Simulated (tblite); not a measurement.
GeCl2F: geometry relaxation

System: GeCl2F, multiplicity 2, SMILES [F][Ge]([Cl])[Cl].
Method: GFN1-xTB, U-SCC (tblite 0.8.0).

The geometry comes from this level: GFN2-xTB.

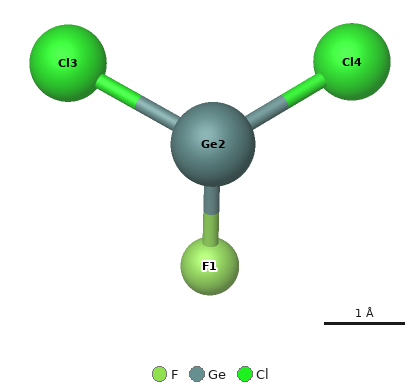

The starting structure (ball-and-stick view, seen on its broad side; atoms are numbered from 1 in the order of the input). Sticks mark near contacts. Bond lengths as drawn: Cl–Ge 2.19 Å and F–Ge 1.84 Å.

The input (calc.py)
```python
"""GFN1-xTB geometry optimisation"""
import json
import numpy as np
from tblite.interface import Calculator
from tblite.interface import symbols_to_numbers
from scipy.optimize import minimize

symbols = list(map(str, np.loadtxt("geom.xyz", skiprows=2, usecols=0, dtype=str, ndmin=1)))
numbers = np.array(symbols_to_numbers(symbols))
positions = np.loadtxt("geom.xyz", skiprows=2, usecols=(1, 2, 3), ndmin=2) / 0.529177210903

calculator = Calculator("GFN1-xTB", numbers, positions, charge=0, uhf=1)
calculator.set("verbosity", 0)
calculator.set("accuracy", 0.01)
calculator.add("spin-polarization", 1.0)
last, frames, energies, grads = [None], [], [], []

def fun(x):
    calculator.update(x.reshape(-1, 3))
    last[0] = calculator.singlepoint(last[0])
    return float(last[0].get('energy')), last[0].get('gradient').ravel()

def show(x):
    e, g = fun(x)
    frames.append(x.reshape(-1, 3).tolist())
    energies.append(e)
    grads.append(g.reshape(-1, 3).tolist())
    print(f"{len(energies) - 1:4d} {e:16.9f} {np.abs(g).max():12.3e} {np.linalg.norm(g):12.3e}")

print("step      energy/Eh       max grad     grad norm")
show(positions.ravel())
opt = minimize(fun, positions.ravel(), jac=True, method="BFGS", callback=show, options={"gtol": 3e-05, "maxiter": 500})
print("converged:", opt.success, "-", opt.message)
fun(opt.x)
res = last[0]
final = opt.x.reshape(-1, 3)
print("final geometry (angstrom)")
for s, p in zip(symbols, final * 0.529177210903):
    print(f"{s:<2} {p[0]:12.6f} {p[1]:12.6f} {p[2]:12.6f}")
print(f"Total energy: {res.get('energy'):.8f} Eh")
eps = np.atleast_2d(res.get("orbital-energies")) * 27.211386
occ = np.atleast_2d(res.get("orbital-occupations"))
filled = occ.sum(axis=0) if eps.shape[0] == 1 else occ[0]
homo = np.nonzero(filled > 0.5)[0].max()
print(f"HOMO {eps[0, homo]:.4f} eV")
if homo + 1 < eps.shape[1]:
    print(f"LUMO {eps[0, homo + 1]:.4f} eV, gap {eps[0, homo + 1] - eps[0, homo]:.4f} eV")
mu = res.get("dipole") * 2.541746
print(f"Dipole moment: {np.linalg.norm(mu):.4f} D, components " + " ".join(f"{c:.4f}" for c in mu))
q = res.get("charges")
print("Charges:", " ".join(f"{s}{i + 1}={c:+.4f}" for i, (s, c) in enumerate(zip(symbols, q))))
out = {k: np.asarray(res.get(k)).tolist() for k in ("energy", "gradient", "charges", "dipole", "orbital-energies", "orbital-occupations")}
out.update(symbols=symbols, positions=(positions * 0.529177210903).tolist(), final=final.tolist(), frames=frames, step_energies=energies, grads=grads, success=bool(opt.success))
json.dump(out, open("results.json", "w"))
```

File geom.xyz
```
4
start geometry
F     -1.068920    -1.109970    -0.734830
Ge    -0.136240    -0.223600     0.585060
Cl    -0.723280     1.848960     0.217880
Cl     1.928430    -0.515390    -0.068110
```

Hardware: 1 thread of Intel Xeon @ 2.70GHz, 189 GiB of memory available, shared host.

Launch command:
```bash
python calc.py
```

Log
```
step      energy/Eh       max grad     grad norm
   0    -15.394688756    1.701e-02    3.046e-02
   1    -15.395538625    1.358e-02    2.534e-02
   2    -15.396850566    5.502e-03    1.350e-02
   3    -15.397305359    4.385e-03    6.223e-03
   4    -15.397340811    3.140e-03    5.201e-03
   5    -15.397401107    1.839e-03    4.246e-03
   6    -15.397491612    2.224e-03    3.699e-03
   7    -15.397550900    2.162e-03    3.744e-03
   8    -15.397571873    1.497e-03    3.039e-03
   9    -15.397586770    8.237e-04    1.818e-03
  10    -15.397591854    4.815e-04    9.923e-04
  11    -15.397593784    2.075e-04    4.417e-04
  12    -15.397594106    1.626e-04    3.366e-04
  13    -15.397594287    1.620e-04    3.346e-04
  14    -15.397594591    2.214e-04    3.657e-04
  15    -15.397595092    2.778e-04    4.026e-04
  16    -15.397595772    2.589e-04    3.709e-04
  17    -15.397596062    1.409e-04    2.119e-04
  18    -15.397596148    2.945e-05    5.028e-05
converged: True - Optimization terminated successfully.
final geometry (angstrom)
F     -1.030072    -1.070255    -0.702880
Ge    -0.155718    -0.243243     0.567119
Cl    -0.687843     1.798677     0.206010
Cl     1.873623    -0.485179    -0.070248
Total energy: -15.39759615 Eh
HOMO -10.5324 eV
LUMO -4.9589 eV, gap 5.5735 eV
Dipole moment: 2.9912 D, components -0.0222 -0.3838 2.9664
Charges: F1=-0.3364 Ge2=+0.5337 Cl3=-0.0986 Cl4=-0.0986
```

Trajectory as extended XYZ (Å, eV, eV/Å), 19 frames, from step=0 to step=18
```
4
Properties=species:S:1:pos:R:3:forces:R:3 step=0 energy=-418.91082
F    -1.0689   -1.1100   -0.7348    0.4558   0.4353   0.6277
Ge   -0.1362   -0.2236    0.5851   -0.0667   0.0317  -0.8747
Cl   -0.7233    1.8490    0.2179    0.2378  -0.6192   0.0769
Cl    1.9284   -0.5154   -0.0681   -0.6269   0.1522   0.1701
4
Properties=species:S:1:pos:R:3:forces:R:3 step=1 energy=-418.93395
F    -1.0642   -1.1055   -0.7284    0.4001   0.3848   0.5279
Ge   -0.1369   -0.2233    0.5761   -0.0843  -0.0095  -0.6982
Cl   -0.7208    1.8426    0.2187    0.2074  -0.5134   0.0458
Cl    1.9220   -0.5138   -0.0664   -0.5231   0.1381   0.1245
4
Properties=species:S:1:pos:R:3:forces:R:3 step=2 energy=-418.96965
F    -1.0532   -1.0949   -0.7138    0.2521   0.2492   0.2767
Ge   -0.1392   -0.2235    0.5568   -0.1048  -0.0833  -0.2809
Cl   -0.7151    1.8285    0.2199    0.1357  -0.2697  -0.0205
Cl    1.9076   -0.5100   -0.0629   -0.2829   0.1038   0.0247
4
Properties=species:S:1:pos:R:3:forces:R:3 step=3 energy=-418.98202
F    -1.0402   -1.0822   -0.6978    0.0411   0.0531  -0.0576
Ge   -0.1431   -0.2254    0.5374   -0.0868  -0.1248   0.2255
Cl   -0.7083    1.8129    0.2204    0.0512   0.0106  -0.0870
Cl    1.8915   -0.5052   -0.0600   -0.0054   0.0611  -0.0809
4
Properties=species:S:1:pos:R:3:forces:R:3 step=4 energy=-418.98299
F    -1.0407   -1.0826   -0.6995    0.0588   0.0688  -0.0230
Ge   -0.1436   -0.2265    0.5408   -0.0768  -0.1058   0.1614
Cl   -0.7083    1.8140    0.2196    0.0595  -0.0265  -0.0747
Cl    1.8926   -0.5049   -0.0609   -0.0415   0.0635  -0.0638
4
Properties=species:S:1:pos:R:3:forces:R:3 step=5 energy=-418.98463
F    -1.0397   -1.0813   -0.7008    0.0628   0.0703   0.0011
Ge   -0.1456   -0.2293    0.5461   -0.0486  -0.0660   0.0946
Cl   -0.7069    1.8140    0.2175    0.0644  -0.0659  -0.0556
Cl    1.8922   -0.5034   -0.0628   -0.0785   0.0616  -0.0401
4
Properties=species:S:1:pos:R:3:forces:R:3 step=6 energy=-418.98709
F    -1.0358   -1.0769   -0.7018    0.0445   0.0486   0.0114
Ge   -0.1500   -0.2354    0.5552    0.0082   0.0073   0.0162
Cl   -0.7031    1.8117    0.2131    0.0617  -0.1065  -0.0233
Cl    1.8890   -0.4994   -0.0665   -0.1144   0.0506  -0.0043
4
Properties=species:S:1:pos:R:3:forces:R:3 step=7 energy=-418.98870
F    -1.0303   -1.0707   -0.7016    0.0039   0.0053  -0.0081
Ge   -0.1549   -0.2420    0.5638    0.0614   0.0713  -0.0191
Cl   -0.6977    1.8068    0.2081    0.0459  -0.1084   0.0051
Cl    1.8829   -0.4941   -0.0702   -0.1112   0.0317   0.0221
4
Properties=species:S:1:pos:R:3:forces:R:3 step=8 energy=-418.98928
F    -1.0278   -1.0679   -0.7011   -0.0187  -0.0176  -0.0279
Ge   -0.1562   -0.2436    0.5660    0.0643   0.0724  -0.0017
Cl   -0.6949    1.8032    0.2064    0.0314  -0.0758   0.0089
Cl    1.8789   -0.4917   -0.0712   -0.0770   0.0209   0.0206
4
Properties=species:S:1:pos:R:3:forces:R:3 step=9 energy=-418.98968
F    -1.0264   -1.0663   -0.7010   -0.0298  -0.0289  -0.0370
Ge   -0.1560   -0.2435    0.5670    0.0402   0.0424   0.0225
Cl   -0.6927    1.7996    0.2055    0.0151  -0.0248   0.0050
Cl    1.8750   -0.4898   -0.0715   -0.0254   0.0114   0.0094
4
Properties=species:S:1:pos:R:3:forces:R:3 step=10 energy=-418.98982
F    -1.0266   -1.0666   -0.7016   -0.0223  -0.0220  -0.0248
Ge   -0.1551   -0.2426    0.5674    0.0147   0.0140   0.0209
Cl   -0.6920    1.7984    0.2054    0.0089  -0.0006   0.0014
Cl    1.8737   -0.4892   -0.0713   -0.0014   0.0086   0.0025
4
Properties=species:S:1:pos:R:3:forces:R:3 step=11 energy=-418.98987
F    -1.0273   -1.0672   -0.7024   -0.0103  -0.0107  -0.0068
Ge   -0.1544   -0.2418    0.5679   -0.0027  -0.0038   0.0060
Cl   -0.6918    1.7981    0.2056    0.0076   0.0063   0.0003
Cl    1.8735   -0.4891   -0.0711    0.0054   0.0082   0.0005
4
Properties=species:S:1:pos:R:3:forces:R:3 step=12 energy=-418.98988
F    -1.0276   -1.0676   -0.7027   -0.0055  -0.0062   0.0003
Ge   -0.1543   -0.2418    0.5682   -0.0054  -0.0057  -0.0028
Cl   -0.6917    1.7983    0.2056    0.0081   0.0036   0.0009
Cl    1.8736   -0.4890   -0.0711    0.0028   0.0084   0.0015
4
Properties=species:S:1:pos:R:3:forces:R:3 step=13 energy=-418.98989
F    -1.0279   -1.0678   -0.7028   -0.0034  -0.0042   0.0034
Ge   -0.1543   -0.2418    0.5683   -0.0054  -0.0052  -0.0073
Cl   -0.6915    1.7984    0.2056    0.0083   0.0012   0.0015
Cl    1.8737   -0.4888   -0.0711    0.0004   0.0082   0.0024
4
Properties=species:S:1:pos:R:3:forces:R:3 step=14 energy=-418.98989
F    -1.0282   -1.0681   -0.7029   -0.0012  -0.0021   0.0062
Ge   -0.1545   -0.2420    0.5684   -0.0047  -0.0039  -0.0114
Cl   -0.6912    1.7986    0.2056    0.0080  -0.0015   0.0021
Cl    1.8738   -0.4884   -0.0710   -0.0021   0.0075   0.0032
4
Properties=species:S:1:pos:R:3:forces:R:3 step=15 energy=-418.98991
F    -1.0287   -1.0687   -0.7031    0.0012   0.0003   0.0082
Ge   -0.1548   -0.2423    0.5683   -0.0034  -0.0021  -0.0143
Cl   -0.6904    1.7987    0.2057    0.0068  -0.0042   0.0024
Cl    1.8739   -0.4877   -0.0709   -0.0046   0.0060   0.0037
4
Properties=species:S:1:pos:R:3:forces:R:3 step=16 energy=-418.98993
F    -1.0296   -1.0697   -0.7031    0.0033   0.0027   0.0080
Ge   -0.1553   -0.2429    0.5679   -0.0010   0.0005  -0.0133
Cl   -0.6889    1.7988    0.2058    0.0036  -0.0058   0.0021
Cl    1.8739   -0.4862   -0.0706   -0.0059   0.0026   0.0032
4
Properties=species:S:1:pos:R:3:forces:R:3 step=17 energy=-418.98993
F    -1.0301   -1.0702   -0.7030    0.0025   0.0023   0.0045
Ge   -0.1557   -0.2432    0.5674    0.0001   0.0010  -0.0073
Cl   -0.6880    1.7988    0.2059    0.0010  -0.0038   0.0011
Cl    1.8737   -0.4854   -0.0703   -0.0037   0.0005   0.0016
4
Properties=species:S:1:pos:R:3:forces:R:3 step=18 energy=-418.98994
F    -1.0301   -1.0703   -0.7029    0.0008   0.0007   0.0010
Ge   -0.1557   -0.2432    0.5671    0.0002   0.0005  -0.0015
Cl   -0.6878    1.7987    0.2060   -0.0001  -0.0010   0.0002
Cl    1.8736   -0.4852   -0.0703   -0.0009  -0.0002   0.0003
```

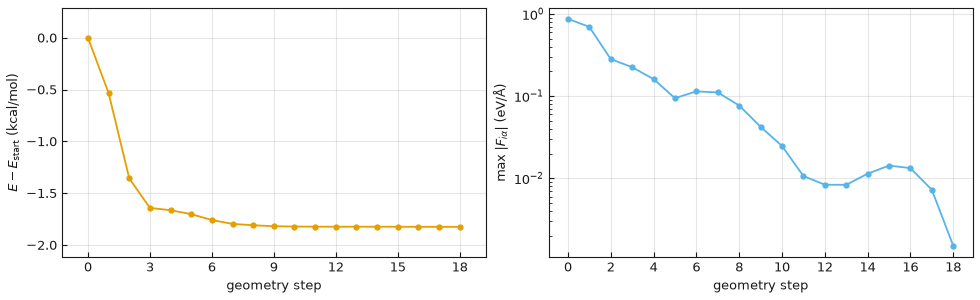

Progress of the relaxation, step by step (steps are counted from 0).

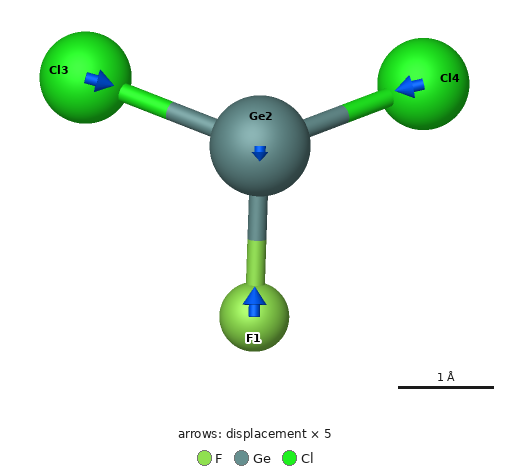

The starting structure with the displacements as blue arrows, magnified 5 times (ball-and-stick view, seen at a tilt). The two geometries are laid on each other by the best rigid fit. Over 18 geometry steps the energy falls by 1.82 kcal/mol. The largest force component goes from 0.87 to 0.0015 eV/Å. F1 moves most after the best rigid fit: 0.064 Å. By element the largest moves are F 0.064 Å, Cl 0.063 Å, Ge 0.033 Å. Among the contacts that change: F1–Ge2 1.843 → 1.750 Å, Ge2–Cl3 2.185 → 2.141 Å. Among the angles that change: Cl3–Ge2–Cl4 109.3° → 107.0°. (Atoms are counted from 1 in the order of the input.)

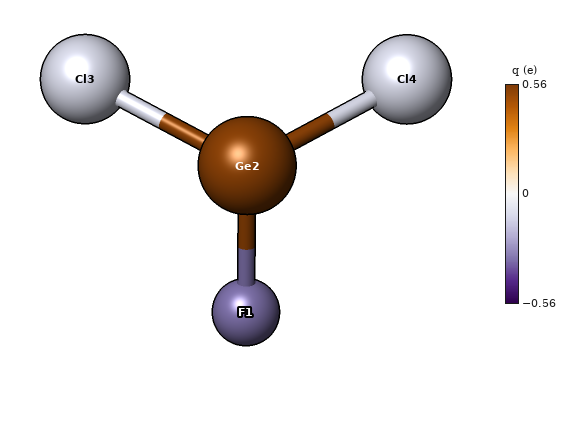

Mulliken charges, as the colour of each atom (ball-and-stick view, seen on its broad side; atoms are numbered from 1 in the order of the input). By element: F −0.34, Ge +0.53 and Cl −0.10 e.

Summary

```tsv
quantity	value
outcome	converged
total energy	−15.397596 hartree
basis functions	31
largest force	0.002 eV/Å
dipole moment	2.99 D
wall time	1.3 s
peak memory	0.085 GiB
```
